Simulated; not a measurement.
**O on W(100): change of the work function**

How does O on the bridge site change the work function of W(100) as the layer fills?

Method: plane-wave DFT, PBE, built-in PAW, in the first sound run; inputs show where later runs differ.

## (1) The starting structure

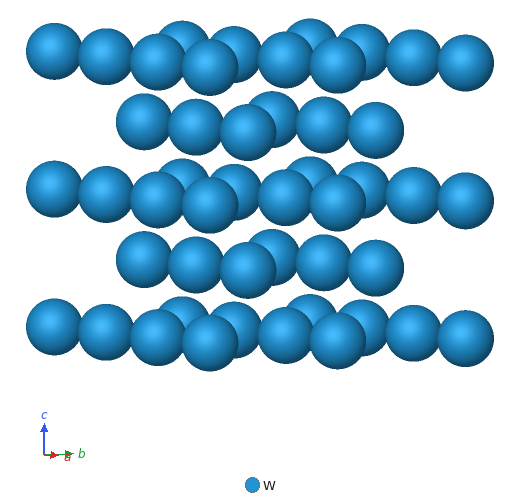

Start, viewed from the side, with the c axis up; tungsten blue. 3×2×1 cells are drawn. Some periodic images of atoms are drawn too.

The cell holds 5 atoms: 5 W. Cell: a = 3.160 Å, b = 3.160 Å, c = 24.320 Å, α = 90.0°, β = 90.0°, γ = 90.0°. Vacuum lies along c.

## (2) The clean slab

The bare slab comes first, as the zero from which every change is counted. The two lowest layers are held at bulk places and the upper ones relax. The dipole correction removes the false field that a one-sided slab makes across the periodic vacuum, so each face gets a flat vacuum level of its own.

File input.yaml:

```yaml
crystal:
  lattice:
    - [3.16, 0.0, 0.0]
    - [0.0, 3.16, 0.0]
    - [0.0, 0.0, 24.32]
  atoms:
    - { symbol: W, position: [0.0, 0.0, 0.3700657895] }
    - { symbol: W, position: [0.5, 0.5, 0.4350328947] }
    - { symbol: W, position: [0.0, 0.0, 0.5] }
    - { symbol: W, position: [0.5, 0.5, 0.5649671053] }
    - { symbol: W, position: [0.0, 0.0, 0.6299342105] }
kpoints:
  mp_grid: { grid: [10, 10, 1] }
hamiltonian:
  xc: pbe
scf:
  occupations: { method: fermi_dirac, width: 0.1 }
  convergence: { dr2_threshold: 1.0e-08 }
efield:
  axis: 3
  dipole_correction: true
  ramp_position: 0.97
  ramp_width: 0.06
relax:
  f_tol: 0.02
  max_steps: 60
  constraints: [{ sites: [0, 1] }]
output:
  write_potential: true
  write_density: true
  volumetric_format: npy
```

The run is started by

```sh
$ dft run input.yaml --threads 4 --pin off --max-ram 12288MiB --backend cpu --events-out ev --progress --plain --runs-dir out
```

Numbers of over 12 decimals in the logs are rounded to 6 here.

The program printed:

```text
Engine: dft, aarch64-unknown-linux-gnu
Pseudopotentials: kind: paw
Pseudopotential: W, paw, valence charge 14, recommended cutoff 420 eV (normal), W.paw
Functional definition: PBE
  parameter kappa = 0.804
  parameter beta = 0.066725
  exchange = pbe_x(kappa = kappa, mu = beta*pi^2/3)
  correlation = pbe_c(beta = beta)
Crystal: 5 atoms, lattice volume = 242.850 Å³
Basis set: ecut = 420 eV, 4785 PW (Γ), exchange–correlation on 48×48×360 points (8 copies of the dense FFT grid, shifted against one another)
Bands: 42, of which v1, the nominal top of the filled ones, is band 35 counted from 1 (34 counted from 0)
Symmetry: 8 space group operations
k-points: 21 of 100
Non-local potential: W, projectors of the file, l = 0: 3, l = 1: 2, l = 2: 2, l = 3: 1
PAW form: soft (Blöchl's): semilocal exchange-correlation on the pseudo side does not see the compensation charge
PAW one-centre angular grid: W, 590 points (default); XC on 64 Gauss nodes
Initial density: superposition of atomic densities (neutral atoms: chi_scale 0, normalization atom), corrected by the library's trained network
Initial wavefunctions: pseudopotential atomic-orbital guess
Functional: x = pbe(κ = 0.804, μ = 0.219515), c = pbe(β = 0.066725)
SCF iter   1: F=—  HF=-51918.943698 eV  |F-HF|=—  |Δ(HF+E_count)|=         —  Δρ=5.77e-3  dr2=2.38e-1  ethr=1.77e-3  p=0.000 e·Å  D=6.81e-15 V/Å  ΔV_dip=-0.00 eV  dr2_dipole=4.80e-8  V_vac-E_F(+/−)=4.36/4.36 eV  ⟨swp⟩=8.6  Hψ=4224  notcnv=0
efield: sawtooth ramp at fractional position 0.9700 (set: `efield.ramp_position`, or a place that a band, a saddle search or an elastic batch's reference lends), width 0.0600; the density the first Hamiltonian is built on has a dipole p = 0.000 e·Å; the dipole correction subtracts the counter field D = 6.81e-15 V/Å, which shifts the + side's vacuum level by -0.00 eV against the − side's; the planar-averaged density in the ramp window peaks in size at 1.3e-5 e/Å³
preconditioner: auto → LDOS  [metal: Δε(μ)=0.051 eV  Ē_g=4.216 eV  σ=0.100 eV  W_gap=0.13  n_scr=44 (ndim 8)  ℏωp=13.1 eV  f_vac=0.578  D(μ)=6.66/eV (n_scr^D=44)  β→1.0]
SCF iter   2: F=—  HF=-51918.927677 eV  |F-HF|=—  |Δ(HF+E_count)|=   1.60e-2  Δρ=4.23e-3  dr2=9.92e-2  ethr=3.40e-4  p=-0.000 e·Å  D=-4.49e-6 V/Å  ΔV_dip=0.00 eV  dr2_dipole=1.54e-7  V_vac-E_F(+/−)=4.27/4.27 eV  ⟨swp⟩=2.3  Hψ=1521  notcnv=0
SCF iter   3: F=—  HF=-51918.917963 eV  |F-HF|=—  |Δ(HF+E_count)|=   9.71e-3  Δρ=1.05e-3  dr2=7.66e-3  ethr=1.42e-4  p=-0.000 e·Å  D=-1.75e-6 V/Å  ΔV_dip=0.00 eV  dr2_dipole=1.25e-8  V_vac-E_F(+/−)=4.27/4.27 eV  ⟨swp⟩=2.0  Hψ=1340  notcnv=0
SCF iter   4: F=—  HF=-51918.918182 eV  |F-HF|=—  |Δ(HF+E_count)|=   2.18e-4  Δρ=3.29e-4  dr2=3.65e-4  ethr=1.09e-5  p=-0.000 e·Å  D=-2.82e-8 V/Å  ΔV_dip=0.00 eV  dr2_dipole=3.84e-10  V_vac-E_F(+/−)=4.25/4.25 eV  ⟨swp⟩=2.4  Hψ=1204  notcnv=0
SCF iter   5: F=—  HF=-51918.918262 eV  |F-HF|=—  |Δ(HF+E_count)|=   8.08e-5  Δρ=1.30e-4  dr2=2.94e-5  ethr=5.22e-7  p=-0.000 e·Å  D=-2.97e-7 V/Å  ΔV_dip=0.00 eV  dr2_dipole=3.48e-10  V_vac-E_F(+/−)=4.24/4.24 eV  ⟨swp⟩=3.0  Hψ=1372  notcnv=0
SCF iter   6: F=—  HF=-51918.918296 eV  |F-HF|=—  |Δ(HF+E_count)|=   3.34e-5  Δρ=4.90e-5  dr2=6.88e-6  ethr=4.21e-8  p=-0.000 e·Å  D=-2.04e-8 V/Å  ΔV_dip=0.00 eV  dr2_dipole=2.81e-12  V_vac-E_F(+/−)=4.24/4.24 eV  ⟨swp⟩=2.8  Hψ=1605  notcnv=0
SCF iter   7: F=—  HF=-51918.918591 eV  |F-HF|=—  |Δ(HF+E_count)|=   2.95e-4  Δρ=1.24e-5  dr2=3.01e-7  ethr=9.83e-9  p=0.000 e·Å  D=5.29e-8 V/Å  ΔV_dip=-0.00 eV  dr2_dipole=5.86e-12  V_vac-E_F(+/−)=4.24/4.24 eV  ⟨swp⟩=2.6  Hψ=1584  notcnv=0
SCF iter   8: F=—  HF=-51918.918592 eV  |F-HF|=—  |Δ(HF+E_count)|=   1.14e-6  Δρ=3.04e-6  dr2=3.21e-8  ethr=4.30e-10  p=0.000 e·Å  D=4.85e-8 V/Å  ΔV_dip=-0.00 eV  dr2_dipole=3.49e-14  V_vac-E_F(+/−)=4.24/4.24 eV  ⟨swp⟩=3.0  Hψ=1722  notcnv=0
SCF iter   9: F=-51918.918592 eV  HF=-51918.918592 eV  |F-HF|=9.36e-9  |Δ(HF+E_count)|=   8.29e-8  Δρ=9.99e-7  dr2=7.32e-9  ethr=1.43e-11  p=0.000 e·Å  D=6.39e-9 V/Å  ΔV_dip=-0.00 eV  dr2_dipole=2.63e-12  V_vac-E_F(+/−)=4.24/4.24 eV  ⟨swp⟩=11.3  Hψ=6762  notcnv=0
SCF 1 converged in 9 iterations: F = -51918.918592 eV  dr2 = 7.32e-9
  greatest PAW one-centre occupation: 1.000 electrons in one spin orbital (limit 2), on the W atom at site 4 (counted from 0), in its partial waves of l = 0
relax step   1: F+E_penalty+E_count = -51918.91859229 eV  Δ(F+E_penalty+E_count) = +0.000e0 eV  max|allowed force component| = 1.639e0 eV/Å  Δτ_max = 0.0000 Å  (9 SCF iters, accepted)
Initial density: handed on by an earlier stage of this run
Initial wavefunctions: those handed on with the density
SCF iter   1: F=—  HF=-51918.879997 eV  |F-HF|=—  |Δ(HF+E_count)|=         —  Δρ=1.51e-2  dr2=5.56e0  ethr=3.10e-3  p=-0.000 e·Å  D=-1.18e-7 V/Å  ΔV_dip=0.00 eV  dr2_dipole=1.66e0  V_vac-E_F(+/−)=4.29/4.29 eV  ⟨swp⟩=6.5  Hψ=2745  notcnv=0
efield: sawtooth ramp at fractional position 0.9700 (set: `efield.ramp_position`, or a place that a band, a saddle search or an elastic batch's reference lends), width 0.0600; the density the first Hamiltonian is built on has a dipole p = -0.000 e·Å; the dipole correction subtracts the counter field D = -1.18e-7 V/Å, which shifts the + side's vacuum level by +0.00 eV against the − side's; the planar-averaged density in the ramp window peaks in size at 1.6e-6 e/Å³
preconditioner: auto → LDOS  [metal: Δε(μ)=0.005 eV  Ē_g=4.376 eV  σ=0.100 eV  W_gap=0.01  n_scr=44 (ndim 8)  ℏωp=13.1 eV  f_vac=0.587  D(μ)=5.22/eV (n_scr^D=14)  β→1.0]
SCF iter   2: F=—  HF=-51918.741159 eV  |F-HF|=—  |Δ(HF+E_count)|=   1.39e-1  Δρ=5.15e-3  dr2=4.53e-1  ethr=3.10e-3  p=0.010 e·Å  D=7.19e-3 V/Å  ΔV_dip=-0.17 eV  dr2_dipole=4.88e-2  V_vac-E_F(+/−)=4.03/4.20 eV  ⟨swp⟩=2.5  Hψ=1370  notcnv=0
SCF iter   3: F=—  HF=-51918.718245 eV  |F-HF|=—  |Δ(HF+E_count)|=   2.29e-2  Δρ=2.20e-3  dr2=7.77e-2  ethr=6.46e-4  p=0.001 e·Å  D=8.05e-4 V/Å  ΔV_dip=-0.02 eV  dr2_dipole=3.64e-3  V_vac-E_F(+/−)=4.21/4.23 eV  ⟨swp⟩=2.6  Hψ=1355  notcnv=0
SCF iter   4: F=—  HF=-51918.711395 eV  |F-HF|=—  |Δ(HF+E_count)|=   6.85e-3  Δρ=4.65e-4  dr2=2.81e-3  ethr=1.11e-4  p=0.004 e·Å  D=2.81e-3 V/Å  ΔV_dip=-0.07 eV  dr2_dipole=7.59e-4  V_vac-E_F(+/−)=4.16/4.23 eV  ⟨swp⟩=2.4  Hψ=1325  notcnv=0
SCF iter   5: F=—  HF=-51918.711062 eV  |F-HF|=—  |Δ(HF+E_count)|=   3.34e-4  Δρ=1.40e-4  dr2=1.27e-4  ethr=4.02e-6  p=0.004 e·Å  D=2.99e-3 V/Å  ΔV_dip=-0.07 eV  dr2_dipole=1.78e-6  V_vac-E_F(+/−)=4.16/4.23 eV  ⟨swp⟩=2.5  Hψ=1445  notcnv=0
[...]
SCF iter   5: F=—  HF=-51919.038291 eV  |F-HF|=—  |Δ(HF+E_count)|=   1.21e-4  Δρ=1.03e-4  dr2=4.71e-5  ethr=3.83e-6  p=0.006 e·Å  D=4.72e-3 V/Å  ΔV_dip=-0.11 eV  dr2_dipole=1.69e-6  V_vac-E_F(+/−)=4.14/4.25 eV  ⟨swp⟩=2.1  Hψ=1332  notcnv=0
SCF iter   6: F=—  HF=-51919.038293 eV  |F-HF|=—  |Δ(HF+E_count)|=   1.57e-6  Δρ=3.72e-5  dr2=7.12e-6  ethr=6.73e-8  p=0.006 e·Å  D=4.64e-3 V/Å  ΔV_dip=-0.11 eV  dr2_dipole=2.85e-7  V_vac-E_F(+/−)=4.14/4.25 eV  ⟨swp⟩=2.9  Hψ=1694  notcnv=0
SCF iter   7: F=—  HF=-51919.038588 eV  |F-HF|=—  |Δ(HF+E_count)|=   2.96e-4  Δρ=1.66e-5  dr2=1.81e-6  ethr=1.02e-8  p=0.006 e·Å  D=4.57e-3 V/Å  ΔV_dip=-0.11 eV  dr2_dipole=1.37e-7  V_vac-E_F(+/−)=4.14/4.25 eV  ⟨swp⟩=2.2  Hψ=1214  notcnv=0
SCF iter   8: F=—  HF=-51919.038589 eV  |F-HF|=—  |Δ(HF+E_count)|=   2.16e-7  Δρ=4.09e-6  dr2=4.58e-8  ethr=2.59e-9  p=0.006 e·Å  D=4.55e-3 V/Å  ΔV_dip=-0.11 eV  dr2_dipole=3.86e-10  V_vac-E_F(+/−)=4.14/4.25 eV  ⟨swp⟩=2.0  Hψ=1163  notcnv=0
SCF iter   9: F=—  HF=-51919.038589 eV  |F-HF|=—  |Δ(HF+E_count)|=   8.69e-8  Δρ=1.79e-6  dr2=1.89e-8  ethr=1.43e-11  p=0.006 e·Å  D=4.55e-3 V/Å  ΔV_dip=-0.11 eV  dr2_dipole=9.83e-10  V_vac-E_F(+/−)=4.14/4.25 eV  ⟨swp⟩=12.2  Hψ=7250  notcnv=0
SCF iter  10: F=-51919.038589 eV  HF=-51919.038589 eV  |F-HF|=4.23e-9  |Δ(HF+E_count)|=   1.30e-8  Δρ=5.99e-7  dr2=1.70e-9  ethr=1.43e-11  p=0.006 e·Å  D=4.55e-3 V/Å  ΔV_dip=-0.11 eV  dr2_dipole=1.00e-10  V_vac-E_F(+/−)=4.14/4.25 eV  ⟨swp⟩=10.8  Hψ=6273  notcnv=0
SCF 3 converged in 10 iterations: F = -51919.038589 eV  dr2 = 1.70e-9
  greatest PAW one-centre occupation: 1.000 electrons in one spin orbital (limit 2), on the W atom at site 0 (counted from 0), in its partial waves of l = 0
relax step   3: F+E_penalty+E_count = -51919.03858875 eV  Δ(F+E_penalty+E_count) = -1.200e-1 eV  max|allowed force component| = 1.109e-1 eV/Å  Δτ_max = 0.0949 Å  (10 SCF iters, accepted)
SCF iter   1: F=—  HF=-51919.039369 eV  |F-HF|=—  |Δ(HF+E_count)|=         —  Δρ=7.19e-4  dr2=1.77e-2  ethr=2.06e-4  p=0.006 e·Å  D=4.55e-3 V/Å  ΔV_dip=-0.11 eV  dr2_dipole=6.02e-3  V_vac-E_F(+/−)=4.13/4.25 eV  ⟨swp⟩=1.9  Hψ=1348  notcnv=0
efield: sawtooth ramp at fractional position 0.9700 (set: `efield.ramp_position`, or a place that a band, a saddle search or an elastic batch's reference lends), width 0.0600; the density the first Hamiltonian is built on has a dipole p = 0.006 e·Å; the dipole correction subtracts the counter field D = 4.55e-3 V/Å, which shifts the + side's vacuum level by -0.11 eV against the − side's; the planar-averaged density in the ramp window peaks in size at 2.0e-6 e/Å³
preconditioner: auto → LDOS  [metal: Δε(μ)=0.027 eV  Ē_g=4.265 eV  σ=0.100 eV  W_gap=0.07  n_scr=44 (ndim 8)  ℏωp=13.1 eV  f_vac=0.582  D(μ)=6.19/eV (n_scr^D=44)  β→1.0]
SCF iter   2: F=—  HF=-51919.039121 eV  |F-HF|=—  |Δ(HF+E_count)|=   2.48e-4  Δρ=1.91e-4  dr2=2.85e-4  ethr=2.53e-5  p=0.006 e·Å  D=4.61e-3 V/Å  ΔV_dip=-0.11 eV  dr2_dipole=1.17e-5  V_vac-E_F(+/−)=4.14/4.25 eV  ⟨swp⟩=1.2  Hψ=1060  notcnv=0
SCF iter   3: F=—  HF=-51919.039084 eV  |F-HF|=—  |Δ(HF+E_count)|=   3.65e-5  Δρ=1.47e-4  dr2=2.39e-4  ethr=4.07e-7  p=0.006 e·Å  D=4.64e-3 V/Å  ΔV_dip=-0.11 eV  dr2_dipole=1.45e-6  V_vac-E_F(+/−)=4.14/4.25 eV  ⟨swp⟩=3.4  Hψ=1818  notcnv=0
SCF iter   4: F=—  HF=-51919.039064 eV  |F-HF|=—  |Δ(HF+E_count)|=   2.00e-5  Δρ=1.73e-5  dr2=1.82e-6  ethr=3.42e-7  p=0.006 e·Å  D=4.58e-3 V/Å  ΔV_dip=-0.11 eV  dr2_dipole=6.73e-8  V_vac-E_F(+/−)=4.14/4.25 eV  ⟨swp⟩=2.0  Hψ=1140  notcnv=0
SCF iter   5: F=—  HF=-51919.039341 eV  |F-HF|=—  |Δ(HF+E_count)|=   2.76e-4  Δρ=5.75e-6  dr2=1.23e-7  ethr=2.59e-9  p=0.006 e·Å  D=4.55e-3 V/Å  ΔV_dip=-0.11 eV  dr2_dipole=8.20e-9  V_vac-E_F(+/−)=4.14/4.25 eV  ⟨swp⟩=3.0  Hψ=1642  notcnv=0
SCF iter   6: F=—  HF=-51919.039341 eV  |F-HF|=—  |Δ(HF+E_count)|=   2.08e-7  Δρ=2.11e-6  dr2=5.19e-8  ethr=1.43e-11  p=0.006 e·Å  D=4.52e-3 V/Å  ΔV_dip=-0.11 eV  dr2_dipole=1.63e-8  V_vac-E_F(+/−)=4.14/4.25 eV  ⟨swp⟩=12.2  Hψ=7432  notcnv=0
SCF iter   7: F=-51919.039341 eV  HF=-51919.039341 eV  |F-HF|=8.86e-9  |Δ(HF+E_count)|=   6.29e-9  Δρ=8.71e-7  dr2=3.26e-9  ethr=1.43e-11  p=0.006 e·Å  D=4.51e-3 V/Å  ΔV_dip=-0.11 eV  dr2_dipole=1.77e-10  V_vac-E_F(+/−)=4.14/4.25 eV  ⟨swp⟩=9.3  Hψ=6768  notcnv=0
SCF 4 converged in 7 iterations: F = -51919.039341 eV  dr2 = 3.26e-9
relax step   4: F+E_penalty+E_count = -51919.03934085 eV  Δ(F+E_penalty+E_count) = -7.521e-4 eV  max|allowed force component| = 1.137e-2 eV/Å  Δτ_max = 0.0081 Å  (7 SCF iters, accepted)
NSCF: frozen V_eff on 21 k-points
the band table was solved once a step of the walk had ended and its energy, with any forces and stress, was formed, with the checks that follow a solve (4289 applications of the Hamiltonian). They found nothing against the state; the energy, forces and stress were not computed again (output.eigenvalues in the input reference)
WARN: The output density's exchange-correlation potential varies sharply where the density is thin. Do not read a vacuum level from v_tot or v_xc, or from such a field of the output density. On a cell that repeats whose density bears no net charge and no dipole along the vacuum's axis use v_es (v_loc + v_h of the components); under efield.dipole_correction with no amplitude use v_es + v_field, which holds any externa [...]
SCF converged after 7 iterations
Free energy (F): -51919.039341 eV
Harris-Foulkes:  -51919.039341 eV  (|F-HF|=8.86e-9)
Internal energy: -51918.842746 eV  (E = F + TS)
E sigma→0 (E₀):  -51918.941043 eV
Entropy (-TS):   -0.196595 eV (-39.319 meV/atom)
Fermi energy:    4.620243 eV
Dipole field:    D = 0.004493 V/Å  (p = 0.006030 e·Å, saw-weighted, corrected)
Work function:   Φ+ = 4.1402 eV   Φ− = 4.2494 eV
Levels:          The Fermi level and band energies are counted from a zero that moves with the ramp; work functions are not
--- Per-component energies (eV) ---
  E_band       = -1645.525445
  E_kinetic    = 2239.554233
  E_local      = -86120.570797  (includes V_loc(G=0)·N_el)
  E_nonlocal   = 8.038723
  E_hartree    = 42018.601418
  E_xc         = -1327.547464
  E_vxc        = -1184.523890  (∫ρ·V_xc dr)
  E_paw        = -42812.973405  (= ΣΔE_a)
  E_vpaw       = -625.236123  (= ΣTr[D̂ρ^β])
  E_aug_tail   = -0.000292  (compensation charges beyond the density's cutoff)
  E_efield     = 0.000014  (sawtooth field / dipole correction)
  E_vefield    = 0.002352  (∫n·V_field dr)
  E_ewald      = 34076.054825
  E_smearing   = -0.196595  (= −TS)
  E_closure    = 0.000000  (closes the sum)
  Σ components = -51919.039341   (vs F -51919.039341, Δ=0.00e0)
--- Forces (eV/Å), atoms counted from 1 ---
  atom   1  W      0.00000000    -0.00000000     1.20959450
  atom   2  W     -0.00000000    -0.00000000    -1.22296267
  atom   3  W      0.00000000     0.00000000     0.00014571
  atom   4  W      0.00000000    -0.00000000     0.01137142
  atom   5  W      0.00000000    -0.00000000     0.00182161
  max |Σ_I F_I| component: 2.94e-5 eV/Å
--- Band table (eV; the first three rows and the last of 21) ---
  k-point 0: bands = [... 31 lower, 3.9705, 3.9705, 4.2691, 4.4037, 4.5664, 4.7148, 4.7280, 4.7280, ... 3 higher]
  k-point 1: bands = [... 31 lower, 3.9594, 4.0699, 4.0781, 4.2619, 4.4865, 4.7449, 5.3699, 5.3799, ... 3 higher]
  k-point 2: bands = [... 31 lower, 3.7211, 3.7457, 3.8845, 3.9815, 5.0012, 5.2755, 5.4385, 5.6903, ... 3 higher]
  k-point 20: bands = [... 31 lower, 3.6825, 3.6825, 6.3997, 6.3997, 6.4530, 6.5928, 7.0133, 7.0133, ... 3 higher]
--- Relaxed structure (4 steps of the walk, 3 accepted, 0 SCFs on fresh bases) ---
  F+E_penalty+E_count = -51919.03934085 eV   max|allowed force component| = 1.137e-2 eV/Å
  atoms:
    - { symbol: W, position: [0.0, 0.0, 0.3700657895] }
    - { symbol: W, position: [0.500000, 0.500000, 0.435033] }
    - { symbol: W, position: [-1.881749432183087e-19, 0, 0.499874] }
    - { symbol: W, position: [0.500000, 0.500000, 0.567443] }
    - { symbol: W, position: [-5.786327798059582e-18, 0, 0.626065] }
```

Run time: 22 s. Hardware: 4 threads of Arm Neoverse V1, shared host; peak memory 0.62 GiB.

The steps of the relaxation:

| step | energy less that of the first step (eV) | largest force component (eV/Å) |
| --- | --- | --- |
| 1 | 0.0000 | 1.6387 |
| 2 | 0.2072 | 2.8808 |
| 3 | -0.1200 | 0.1109 |
| 4 | -0.1207 | 0.0114 |

Relaxation step 2 was tried and not accepted.

Forces are held to the 8 operations that the run works with; a distortion that breaks them can't arise in this run.

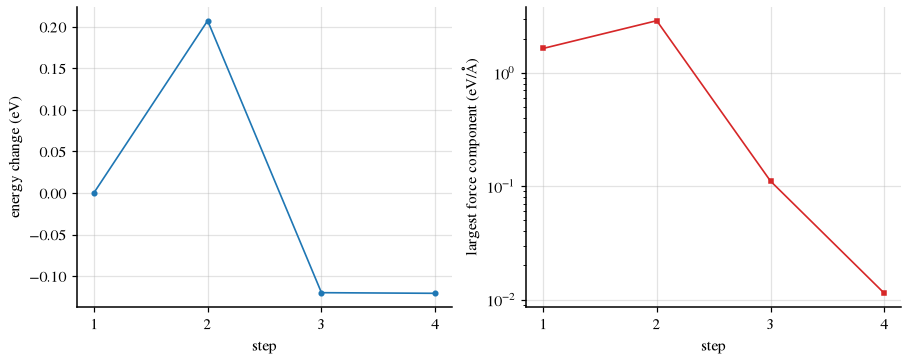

Energy and largest force along the relaxation.

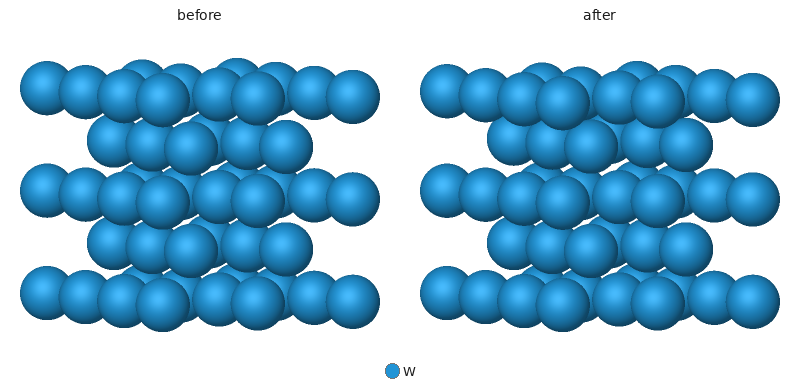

Before and after, at one scale.

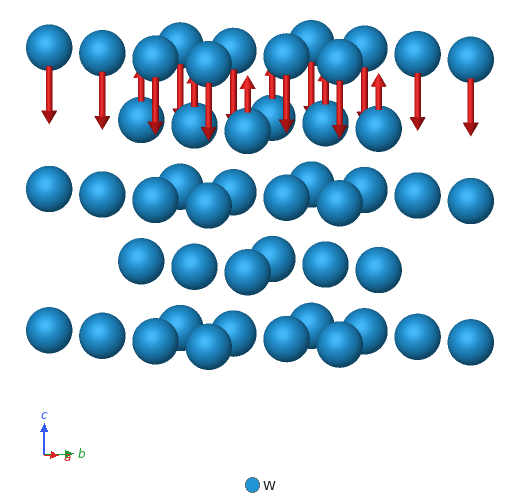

Displacements in the relaxation, exaggerated; the longest in the cell stands for 0.09 Å. 3×2×1 cells are drawn. Some periodic images of atoms are drawn too.

The atoms that moved most (Å):

| atom | dx | dy | dz | length |
| --- | --- | --- | --- | --- |
| W5 | 0.000 | 0.000 | -0.094 | 0.094 |
| W4 | 0.000 | 0.000 | 0.060 | 0.060 |

Final coordinates:

```xyz
5
Lattice="3.1600 0.0000 0.0000 0.0000 3.1600 0.0000 0.0000 0.0000 24.3200" Properties=species:S:1:pos:R:3
W     0.0000    0.0000    9.0000
W     1.5800    1.5800   10.5800
W     0.0000    0.0000   12.1569
W     1.5800    1.5800   13.8002
W     0.0000    0.0000   15.2259
```

This step gave:

* energy at zero smearing: -51918.9410 eV
* work function, upper face: 4.140 eV
* work function, lower face: 4.249 eV
* dipole along the normal: 0.006030 e·Å
* step between the vacuum levels: -0.1093 eV

Running mean over 1.58 Å of the planar mean; the ramp of the sawtooth is left out. Table of electron's electrostatic potential energy less the Fermi level by z:

| z (Å) | electron's electrostatic potential energy less the Fermi level (eV) |
| --- | --- |
| 3 | 4.25 |
| 4 | 4.25 |
| 5 | 4.24 |
| 6 | 4.16 |
| 7 | 3.41 |
| 8 | -2.57 |
| 9 | -11.3 |
| 10 | -12.3 |
| 11 | -12.7 |
| 12 | -12.6 |
| 13 | -12.0 |
| 14 | -13.4 |
| 15 | -13.0 |
| 16 | -5.09 |
| 17 | 2.80 |
| 18 | 3.99 |
| 19 | 4.12 |
| 20 | 4.14 |
| 21 | 4.14 |

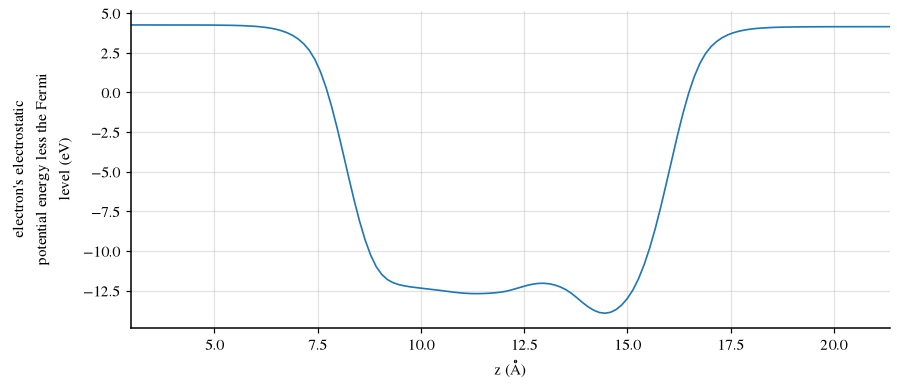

Electron's electrostatic potential energy less the Fermi level against z.

The relaxation took 4 steps and lowered the energy by 0.12 eV; the largest force on the free atoms ends at 0.011 eV/Å.

The work function of the upper face is 4.14 eV.

[end of part 1 of 6]

[Logs are printed without paths, hosts, clocks, repeated set-up lines and the standing remarks that a program may print on its own settings, such as how far it seeks lower states.]

[Hosts, paths, dates, database ids (printed as entryN), source tags and the programs' standing remarks are cut or masked in the printed files.]

[Maps of the electrostatic potential energy from the program leave out the sawtooth potential of an applied field or a dipole correction, so their vacuum need not be flat; planar profiles and work functions include it.]
